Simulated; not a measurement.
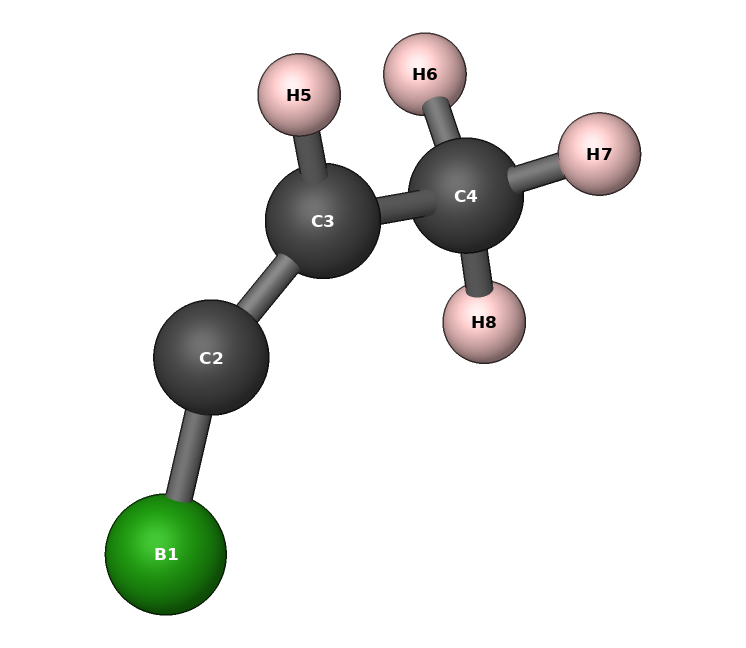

The questions are on Mulliken charges. Charge +1, singlet. Computed geometry: PBE-D4/def2-SVP optimisation. No frequency run is at hand to confirm it as a minimum. Level of theory: RKS PBE-D4/def2-SVP.

Question: Which atom carries the highest charge (most positive or least negative)?

Answer: B1 (0.34 e).

Question: And the lowest?

Answer: C3 (−0.05 e).

List the Mulliken charges.

```csv
atom,value (e)
B1,0.34
C2,0.08
C3,−0.05
C4,0.03
H5,0.20
H6,0.14
H7,0.14
H8,0.12
```

Mulliken values depend strongly on the basis set and can even reverse the polarity of a bond.

Timing: the run behind this (8 atoms in its input) took 9.5 s of wall time on 2 threads of Arm Neoverse V1. The host was shared with other jobs. The program was a development build.
